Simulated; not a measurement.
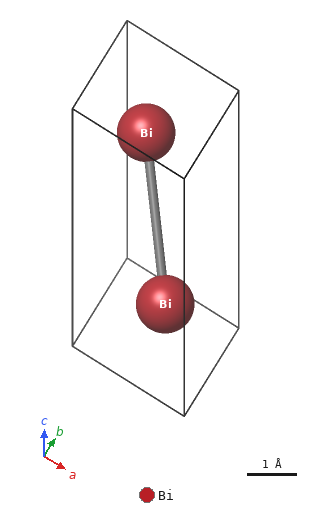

Starting structure of a crystal of Bi (built on the hcp type). Style: ball-and-stick. Shown: the cell of the calculation, from a free direction.

Case: volume 31.101 Å^3/atom.

Method: DFT HSE06, scalar-relativistic, plane waves, PAW.

The input:
```yaml
crystal:
  lattice:
    - [3.499181226, 0.0, 0.0]
    - [-1.749590613, 3.0303798341, 0.0]
    - [0.0, 0.0, 5.8660247879]
  atoms:
    - { symbol: Bi, position: [0.3333333333, 0.6666666667, 0.75] }
    - { symbol: Bi, position: [0.6666666667, 0.3333333333, 0.25] }
basis:
  ecutwfc: 420
  ecutrho_ratio: 4
kpoints:
  mp_grid: { grid: [8, 8, 4] }
hamiltonian:
  xc: hse06
scf:
  occupations: { method: gaussian, width: 0.05 }
output:
  forces: true
  stress: true
  eigenvalues: true
relax:
  f_tol: 0.01
  max_steps: 40
  cell: { stress_tol: 0.1, fix: [volume] }
```

> Where does the relaxation end?

No atom moves by more than 0.005 Å relative to the cell. The drawn cell changes at constant volume: a = b 3.499 → 3.514 Å (+0.4 %), c 5.866 → 5.818 Å (−0.8 %). Among the contacts that change: Bi1–Bi2 3.561 → 3.547 Å, Bi1–Bi1 3.499 → 3.514 Å. The space group stays P6_3/mmc (No. 194). The energy falls by 0.8 meV per atom in 1 accepted move (2 points after the start). All forces vanish by symmetry, so only the cell relaxes. The pressure goes from −0.81 to −0.87 GPa. At 1 point the geometry stayed and the basis and grid were re-selected for the new cell (energy shift of less than 0.05 meV per atom at most each time). The run took of the order of 4 core-minutes on a shared host.

History of the run:

```
step  E − E(0), meV/atom  pressure, GPa                      note
   0                0.00          -0.81                          
   1               -0.76          -0.87                          
   2               -0.76          -0.87  same geometry, new basis
```

The structure at the end:

```xyz
2
Lattice="3.5135 0.0000 0.0000 -1.7568 3.0428 0.0000 0.0000 0.0000 5.8182" Properties=species:S:1:pos:R:3 pbc="T T T"
Bi    0.0000    2.0285    4.3637
Bi    1.7568    1.0143    1.4546
```
